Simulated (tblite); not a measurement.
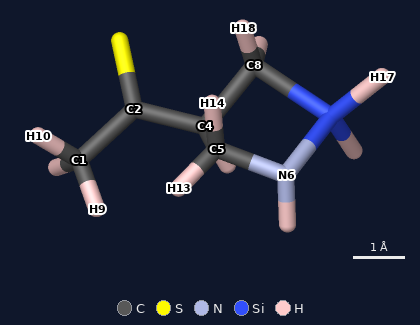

The structure as given in the input (stick view, seen at a tilt; atoms are numbered from 1 in the order of the input).

**Geometry relaxation of C₅H₁₁NSSi (part 1 of 3)**

System: C₅H₁₁NSSi.
Method: GFN2-xTB geometry optimisation, gas phase (tblite 0.8.0).

It belongs to a series of runs on one base structure; here: H on C replaced by C(S)CH3.

**What the program printed**
```
step      E/eV     max force
  0    -656.96358   13.683
  1    -657.59185    6.837
  2    -658.06550    3.877
  3    -658.25179    2.731
  4    -658.32889    0.716
  5    -658.38371    0.559
  6    -658.47478    0.587
  7    -658.49761    0.458
  8    -658.54726    0.545
  9    -658.58663    0.833
 10    -658.62530    0.623
 11    -658.64568    0.312
 12    -658.65882    0.239
 13    -658.66960    0.366
 14    -658.67919    0.296
 15    -658.68762    0.225
 16    -658.69562    0.211
 17    -658.70429    0.336
 18    -658.71367    0.330
 19    -658.72166    0.179
 20    -658.72812    0.177
 21    -658.73469    0.198
 22    -658.74233    0.248
 23    -658.75140    0.229
 24    -658.76075    0.380
 25    -658.77234    0.220
 26    -658.78432    0.399
 27    -658.80282    0.357
 28    -658.81566    0.456
 29    -658.82654    0.488
 30    -658.81561    1.235
 31    -658.84079    0.201
 32    -658.84551    0.165
 33    -658.86037    0.519
 34    -658.86633    0.158
 35    -658.87251    0.163
 36    -658.87833    0.157
 37    -658.88095    0.143
 38    -658.88397    0.133
 39    -658.88804    0.128
 40    -658.89060    0.128
 41    -658.89252    0.121
 42    -658.89365    0.105
 43    -658.89463    0.070
 44    -658.89556    0.067
 45    -658.89628    0.074
 46    -658.89698    0.060
 47    -658.89762    0.053
 48    -658.89825    0.054
 49    -658.89882    0.058
 50    -658.89931    0.054
 51    -658.89974    0.051
 52    -658.90017    0.058
 53    -658.90060    0.060
 54    -658.90101    0.056
 55    -658.90140    0.049
 56    -658.90180    0.052
 57    -658.90224    0.054
 58    -658.90273    0.054
 59    -658.90317    0.045
 60    -658.90354    0.049
 61    -658.90387    0.044
 62    -658.90423    0.049
 63    -658.90464    0.060
 64    -658.90508    0.065
 65    -658.90559    0.092
 66    -658.90620    0.102
 67    -658.90695    0.087
 68    -658.90782    0.089
 69    -658.90884    0.121
 70    -658.91016    0.130
 71    -658.91194    0.102
 72    -658.91420    0.145
 73    -658.91663    0.169
 74    -658.91891    0.196
 75    -658.92110    0.231
 76    -658.91471    0.601
 77    -658.92466    0.148
 78    -658.92638    0.123
 79    -658.92895    0.239
 80    -658.93093    0.090
 81    -658.93174    0.079
 82    -658.93400    0.174
 83    -658.93524    0.076
 84    -658.93622    0.066
 85    -658.93681    0.063
 86    -658.93802    0.069
 87    -658.93904    0.064
 88    -658.93989    0.067
 89    -658.94039    0.059
 90    -658.94072    0.084
 91    -658.94112    0.052
 92    -658.94183    0.048
 93    -658.94255    0.065
 94    -658.94321    0.060
 95    -658.94364    0.053
 96    -658.94405    0.050
 97    -658.94454    0.071
 98    -658.94508    0.069
 99    -658.94585    0.081
100    -658.94659    0.066
101    -658.94737    0.065
102    -658.94827    0.079
103    -658.94920    0.097
104    -658.95002    0.096
105    -658.95096    0.114
106    -658.95205    0.094
107    -658.95317    0.078
108    -658.95372    0.084
109    -658.95428    0.071
110    -658.95492    0.119
111    -658.95536    0.091
112    -658.95603    0.052
113    -658.95686    0.046
114    -658.95738    0.058
115    -658.95801    0.049
116    -658.95853    0.049
117    -658.95911    0.055
118    -658.95968    0.054
119    -658.96015    0.062
120    -658.96046    0.060
121    -658.96075    0.038
122    -658.96105    0.041
123    -658.96138    0.042
124    -658.96184    0.040
125    -658.96222    0.036
126    -658.96255    0.038
127    -658.96281    0.036
128    -658.96305    0.042
129    -658.96327    0.036
130    -658.96352    0.044
131    -658.96388    0.044
132    -658.96440    0.071
133    -658.96528    0.083
134    -658.96633    0.079
135    -658.96705    0.057
136    -658.96769    0.070
137    -658.96792    0.087
138    -658.96838    0.040
139    -658.96858    0.029
140    -658.96882    0.023
141    -658.96898    0.031
142    -658.96915    0.034
143    -658.96929    0.037
144    -658.96944    0.033
145    -658.96961    0.033
146    -658.96978    0.035
147    -658.96999    0.034
148    -658.97019    0.030
149    -658.97038    0.033
150    -658.97057    0.030
151    -658.97076    0.031
152    -658.97095    0.035
153    -658.97111    0.035
154    -658.97126    0.041
155    -658.97143    0.061
156    -658.97160    0.042
157    -658.97179    0.046
158    -658.97199    0.035
159    -658.97222    0.040
160    -658.97243    0.038
161    -658.97270    0.036
162    -658.97291    0.042
163    -658.97310    0.031
164    -658.97322    0.029
165    -658.97333    0.020
166    -658.97338    0.015
167    -658.97342    0.013
168    -658.97345    0.011
169    -658.97347    0.008
```

**Trajectory as extended XYZ (Å, eV, eV/Å), 26 of the 170 frames kept, from step=0 to step=169**
```
19
Properties=species:S:1:pos:R:3:forces:R:3 step=0 energy=-656.96358
C    -2.6467    0.0931   -0.3432   -1.1570   0.1570  -0.6480
C    -1.5079    0.1497    0.6018    1.6180   0.5160 -10.9330
S    -1.7369    0.0975    2.0235   -2.6440  -0.5420  13.4140
C    -0.1278    0.2453    0.1211    1.3430   0.6020   0.6110
C     0.3388   -0.8805   -0.7364   -0.4690  -1.3360  -1.4940
N     1.6306   -0.5220   -1.3070    0.3660   0.8810   0.6750
Si    2.4076    0.3335    0.0790    0.1840  -0.3210  -0.6930
C     0.9313    0.1854    1.2531    0.2800   0.4710  -0.6460
H    -2.3224    0.0343   -1.4008   -0.4920   0.1000   0.5760
H    -3.2609   -0.7943   -0.0447    0.3600   0.6680  -0.5790
H    -3.3019    0.9987   -0.1508    0.6780  -0.9450  -0.5030
H     0.0905    1.1882   -0.4087   -0.7060  -0.0860  -0.1030
H    -0.4004   -1.1371   -1.5428    0.6540   0.0320   0.4730
H     0.4811   -1.7730   -0.0775   -0.1600   0.3990  -0.7320
H     1.4891    0.1156   -2.1066    0.1660  -0.6490   0.4440
H     2.5223    1.7568   -0.2089    0.2590   0.1950  -0.1000
H     3.5983   -0.3068    0.5804    0.2140  -0.1970  -0.1220
H     0.9464   -0.8126    1.7169   -0.3350   0.7570   0.3110
H     0.8591    1.0373    1.9441   -0.1590  -0.7040   0.0490
19
Properties=species:S:1:pos:R:3:forces:R:3 step=7 energy=-658.49761
C    -2.6426    0.0948   -0.3322   -0.2410  -0.0050  -0.0310
C    -1.5206    0.1502    0.6564   -0.1470  -0.1900   0.2260
S    -1.8476    0.0792    2.2614    0.0170   0.0040  -0.4580
C    -0.1280    0.2485    0.1568   -0.0130  -0.0740   0.0290
C     0.3400   -0.8869   -0.7780   -0.0200  -0.0600   0.0150
N     1.6547   -0.4924   -1.2611   -0.0820   0.0360   0.0240
Si    2.4696    0.3451    0.0480   -0.1310  -0.0010   0.1570
C     0.9739    0.2241    1.2082   -0.1790   0.0640   0.2020
H    -2.3714    0.0482   -1.3872    0.3620   0.0210   0.1940
H    -3.2663   -0.7692   -0.1116   -0.0450  -0.0820   0.0490
H    -3.2854    0.9647   -0.2092   -0.0190   0.1170   0.1110
H    -0.0196    1.1748   -0.4311   -0.3550  -0.0390   0.0630
H    -0.3526   -1.1405   -1.5811    0.1010   0.2220  -0.1450
H     0.4667   -1.7829   -0.1681   -0.0310  -0.1040  -0.0160
H     1.5400    0.0474   -2.1073    0.2370  -0.1290  -0.1430
H     2.5869    1.7774   -0.2331    0.2880   0.0380  -0.0840
H     3.6428   -0.3487    0.5464    0.0770  -0.0700  -0.1560
H     0.9063   -0.7145    1.7551    0.1170  -0.1050  -0.0260
H     0.8431    0.9902    1.9601    0.0630   0.3560  -0.0110
19
Properties=species:S:1:pos:R:3:forces:R:3 step=14 energy=-658.67919
C    -2.6689    0.0830   -0.3107    0.0410  -0.0530   0.0550
C    -1.5726    0.0752    0.7025    0.0700  -0.0590   0.2810
S    -1.9201    0.0502    2.2960    0.0760  -0.0990  -0.1620
C    -0.1810    0.2092    0.1870    0.0760   0.0950   0.0200
C     0.3391   -0.8720   -0.7932   -0.1450   0.0280   0.0340
N     1.6636   -0.4564   -1.2100   -0.0940  -0.1290  -0.1020
Si    2.4708    0.3728    0.0787   -0.0410  -0.0040   0.0220
C     0.9473    0.2728    1.2188   -0.0260   0.0060   0.0160
H    -2.2622    0.0625   -1.3184   -0.1370  -0.0150  -0.0450
H    -3.3141   -0.7786   -0.1431   -0.0300   0.0160  -0.0910
H    -3.2863    0.9750   -0.1871    0.0460  -0.0530  -0.0010
H    -0.2097    1.1420   -0.3973    0.1060   0.0570   0.0230
H    -0.3067   -1.0412   -1.6538   -0.0500   0.0630  -0.0270
H     0.4307   -1.8154   -0.2441   -0.0470   0.0120  -0.0360
H     1.6744   -0.0753   -2.1410    0.0870  -0.0660  -0.0540
H     2.7578    1.7604   -0.2653    0.0970   0.1640   0.0060
H     3.6551   -0.3814    0.4533    0.0470  -0.0700   0.1050
H     0.9342   -0.6593    1.7864    0.0280   0.0840   0.0610
H     0.8388    1.0856    1.9338   -0.1050   0.0220  -0.1020
19
Properties=species:S:1:pos:R:3:forces:R:3 step=20 energy=-658.72812
C    -2.6625    0.0518   -0.2951   -0.0630   0.0300  -0.0390
C    -1.5651    0.0263    0.7193   -0.0390   0.0350   0.0310
S    -1.9056   -0.0341    2.3087    0.0500  -0.1350  -0.0490
C    -0.1829    0.2154    0.1946    0.0130   0.0160  -0.0320
C     0.3058   -0.8470   -0.8114    0.0910   0.0380  -0.0260
N     1.6521   -0.4676   -1.2014    0.0750   0.1100   0.0170
Si    2.4689    0.3864    0.0662    0.0850   0.0090   0.0830
C     0.9448    0.3037    1.2176    0.0530   0.0800  -0.0680
H    -2.2730    0.0551   -1.3085   -0.0080   0.0000  -0.0550
H    -3.3479   -0.7851   -0.1801    0.0640  -0.0810   0.1090
H    -3.2564    0.9536   -0.1506   -0.0260   0.0600   0.0170
H    -0.2108    1.1675   -0.3590   -0.0450  -0.0170  -0.0250
H    -0.3440   -0.9554   -1.6806    0.0260   0.0050   0.0140
H     0.3673   -1.8088   -0.2879   -0.1050   0.0080  -0.0830
H     1.7581   -0.1827   -2.1609   -0.0700  -0.1230  -0.0050
H     2.8619    1.7721   -0.2545   -0.1050  -0.1420   0.0130
H     3.6320   -0.4024    0.4703   -0.0500   0.0050   0.0650
H     0.9638   -0.5977    1.8350   -0.0640   0.1400  -0.0260
H     0.7837    1.1582    1.8709    0.1180  -0.0380   0.0580
19
Properties=species:S:1:pos:R:3:forces:R:3 step=27 energy=-658.80282
C    -2.6656    0.0217   -0.2713   -0.0580   0.0190   0.0170
C    -1.5460   -0.0375    0.7199   -0.0740   0.0770  -0.1300
S    -1.8395   -0.3261    2.2877   -0.0050  -0.1020   0.1090
C    -0.1898    0.2663    0.1882   -0.0170   0.0200  -0.0430
C     0.2784   -0.7693   -0.8492    0.0180  -0.0370  -0.1820
N     1.6395   -0.4211   -1.1898    0.0790   0.0560   0.0100
Si    2.4834    0.3729    0.0863    0.2160   0.0430  -0.1910
C     0.9389    0.4098    1.1928    0.2140   0.0060   0.0960
H    -2.3196    0.0460   -1.3034    0.0240   0.0070   0.0930
H    -3.3382   -0.8216   -0.1387   -0.0440  -0.0350   0.0440
H    -3.2444    0.9276   -0.0854   -0.0360  -0.0020   0.0040
H    -0.2700    1.2183   -0.3500   -0.0560   0.0760  -0.0910
H    -0.3485   -0.7645   -1.7373   -0.1070   0.0840  -0.1880
H     0.2087   -1.7813   -0.4284    0.1470   0.0230   0.1380
H     1.8785   -0.4859   -2.1698    0.0140  -0.0270   0.3560
H     2.9681    1.7279   -0.2447   -0.0820  -0.1540  -0.0250
H     3.5843   -0.4599    0.5893   -0.0900   0.0530   0.0110
H     0.9587   -0.4143    1.8964   -0.1410  -0.2740   0.0250
H     0.8133    1.3004    1.8001   -0.0030   0.1670  -0.0550
19
Properties=species:S:1:pos:R:3:forces:R:3 step=34 energy=-658.86633
C    -2.6814    0.0038   -0.2334   -0.0040   0.0200   0.0500
C    -1.5292   -0.0670    0.7222   -0.0410  -0.0510  -0.1400
S    -1.7689   -0.5833    2.2438    0.1000   0.0420  -0.0360
C    -0.1937    0.3248    0.1693   -0.1230  -0.0230  -0.0430
C     0.2568   -0.6947   -0.9017    0.0510   0.0210   0.0040
N     1.6360   -0.3822   -1.1854    0.0190   0.0750  -0.0970
Si    2.5055    0.3495    0.0980   -0.0240  -0.0160  -0.0150
C     0.9484    0.4716    1.1713   -0.1510   0.0360  -0.0270
H    -2.3533    0.0415   -1.2717   -0.0470  -0.0200   0.0980
H    -3.3440   -0.8472   -0.0801    0.0100   0.0410  -0.0320
H    -3.2661    0.9044   -0.0333    0.0380  -0.0090   0.0360
H    -0.3244    1.2720   -0.3691    0.0150   0.0670   0.0780
H    -0.3491   -0.6017   -1.8125    0.0860  -0.0780   0.1000
H     0.1484   -1.7159   -0.5076   -0.0300   0.0110  -0.0360
H     1.9861   -0.7263   -2.0631    0.0270  -0.0340   0.1000
H     3.0234    1.6680   -0.2707    0.0550   0.0190  -0.0680
H     3.5345   -0.4952    0.6958    0.0940  -0.0540   0.0220
H     0.8992   -0.3262    1.9112   -0.0190  -0.0160  -0.0280
H     0.8619    1.4132    1.7096   -0.0540  -0.0300   0.0350
19
Properties=species:S:1:pos:R:3:forces:R:3 step=41 energy=-658.89252
C    -2.6982   -0.0050   -0.2096   -0.0080  -0.0050   0.0120
C    -1.5203   -0.1017    0.7051   -0.0010   0.0680  -0.0180
S    -1.6894   -0.6851    2.2116   -0.0090  -0.0100  -0.0340
C    -0.2070    0.3545    0.1445    0.0010  -0.0420   0.0070
C     0.2636   -0.6552   -0.9269   -0.0110   0.0360  -0.0310
N     1.6433   -0.3364   -1.2036   -0.0260   0.0080   0.0510
Si    2.5109    0.3422    0.1145   -0.0510   0.0170   0.0050
C     0.9292    0.5038    1.1536   -0.0430   0.0280   0.0070
H    -2.3900    0.0398   -1.2518   -0.0450   0.0210   0.0120
H    -3.3720   -0.8455   -0.0603    0.0010  -0.0290   0.0260
H    -3.2662    0.8989    0.0192    0.0570   0.0240   0.0140
H    -0.3619    1.3223   -0.3534    0.0050  -0.1190  -0.0240
H    -0.3257   -0.5593   -1.8443   -0.0170  -0.0070  -0.0200
H     0.1307   -1.6825   -0.5501    0.0670   0.0650   0.0140
H     2.0445   -0.8496   -1.9677    0.0280  -0.0510  -0.0420
H     3.0789    1.6223   -0.3091    0.0400   0.0360  -0.0050
H     3.5239   -0.5139    0.7352   -0.0050  -0.0210   0.0220
H     0.8598   -0.2880    1.8996    0.0220  -0.0130  -0.0250
H     0.8359    1.4478    1.6859   -0.0060  -0.0050   0.0300
19
Properties=species:S:1:pos:R:3:forces:R:3 step=47 energy=-658.89762
C    -2.7037   -0.0047   -0.2038   -0.0170   0.0140   0.0090
C    -1.5184   -0.1049    0.6966    0.0430  -0.0070  -0.0100
S    -1.6721   -0.7069    2.1969   -0.0380  -0.0260   0.0140
C    -0.2097    0.3562    0.1367    0.0480   0.0170  -0.0130
C     0.2678   -0.6458   -0.9364    0.0090  -0.0200   0.0150
N     1.6484   -0.3270   -1.2098   -0.0140   0.0060  -0.0030
Si    2.5073    0.3490    0.1181   -0.0090   0.0080  -0.0110
C     0.9207    0.5133    1.1512    0.0230  -0.0070  -0.0070
H    -2.4192    0.0453   -1.2519    0.0110  -0.0020   0.0000
H    -3.3757   -0.8441   -0.0432   -0.0380  -0.0010   0.0190
H    -3.2524    0.9058    0.0391   -0.0340   0.0340   0.0140
H    -0.3671    1.3160   -0.3683   -0.0130   0.0140  -0.0220
H    -0.3240   -0.5576   -1.8547    0.0190  -0.0020   0.0260
H     0.1473   -1.6686   -0.5521    0.0070  -0.0440   0.0000
H     2.0546   -0.8791   -1.9462    0.0260   0.0140   0.0040
H     3.0986    1.6163   -0.3145    0.0110   0.0250   0.0110
H     3.5096   -0.5166    0.7484   -0.0290   0.0020   0.0110
H     0.8592   -0.2870    1.8896    0.0000  -0.0050  -0.0250
H     0.8190    1.4497    1.6970   -0.0050  -0.0210  -0.0350
```

Time and hardware: the GFN2-xTB geometry optimisation behind this (19 atoms in its input) took 2.6 s on one thread of Arm Neoverse N1, with a peak memory of 0.18 GiB. The host was shared with other jobs.
